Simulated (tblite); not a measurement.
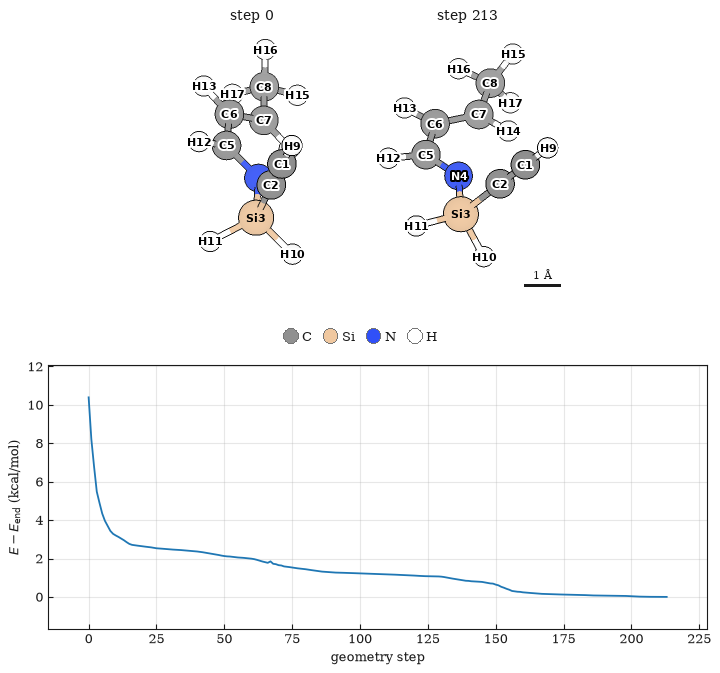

First and last geometry of a relaxation of C$_{6}$H$_{9}$NSi, with the history of the run. Style: ball-and-stick. Shown from a free direction.

Theory: tblite 0.8.0, GFN2-xTB geometry optimisation, gas phase. 

What do the curves and the structures tell?

Answer. It converged. The atom that moves furthest after the best rigid fit is H17 (1.77 Å). By element the largest moves are H 1.77 Å, C 0.84 Å, N 0.52 Å, Si 0.38 Å. Among the contacts that change: Si3–N4 1.792 → 1.713 Å, N4–C5 1.290 → 1.259 Å, C8–H17 1.116 → 1.090 Å, C8–H15 1.111 → 1.090 Å. Bond angles that change, for instance: Si3–N4–C5 118.2° → 135.0°, C6–C7–C8 116.6° → 125.1°, C6–C5–H12 122.3° → 114.9°. Among other motions, groups turn about Si3–N4 by about 55°, C7–C8 by about 55°. The energy falls by 10.4 kcal/mol in 213 geometry steps. The run took 1.3 s on 1 thread of Arm Neoverse V2, with other jobs on the host.

```
step  E − E(0), kcal/mol
   0                0.00
   1               -2.18
   2               -3.60
   3               -4.91
   4               -5.50
   5               -6.05
   6               -6.43
   7               -6.70
   8               -6.95
   9               -7.11
  10               -7.19
  21               -7.78
  31               -7.93
  42               -8.07
  53               -8.31
  63               -8.51
  74               -8.84
  85               -9.06
  95               -9.14
 106               -9.20
 117               -9.26
 128               -9.32
 138               -9.52
 149               -9.70
 160              -10.15
 170              -10.25
 181              -10.29
 192              -10.32
 202              -10.37
 213              -10.39
```
